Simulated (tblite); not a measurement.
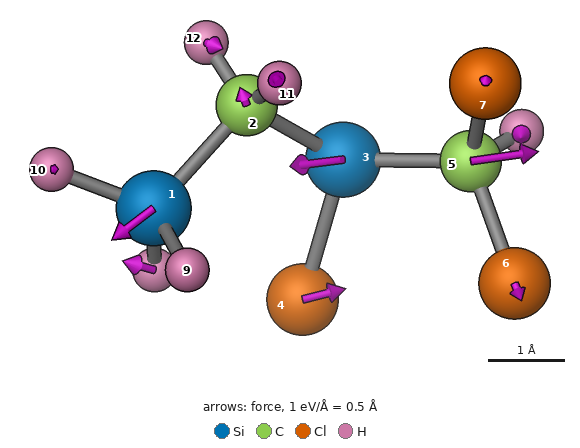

Starting geometry of C2H6Cl3Si2 (multiplicity 2) with the computed forces as purple arrows. A ball-and-stick model, seen at a tilt.

Level of theory: tblite 0.8.0, GFN2-xTB geometry optimisation, gas phase. 

Is this structure relaxed? If not, where do the atoms go?

It isn't relaxed: the largest force vector, on a Si atom, is 1.99 eV/Å. The final displacements have little in common with the starting forces (cosine between the two patterns 0.08). After 136 geometry steps the energy has fallen by 0.796 eV. The atom that moves furthest after the best rigid fit is a Cl atom (1.63 Å). Largest moves by element: Cl 1.63 Å, H 0.96 Å, Si 0.61 Å, C 0.39 Å. Among the contacts that change: Cl–Si 3.189 → 4.029 Å, C–Si 1.845 → 1.941 Å, C–Si 1.874 → 1.926 Å, Cl–Si 2.077 → 2.033 Å. Among the angles between lasting bonds that change: Si–C–Si 105.3° → 116.1°, Si–C–H 106.4° → 114.4°, H–C–H 112.1° → 106.2°. Among other motions, groups turn about C–Si by about 60°, C–Si by about 30°. The run took 2.3 s on 1 thread of Arm Neoverse N1, on a shared host.
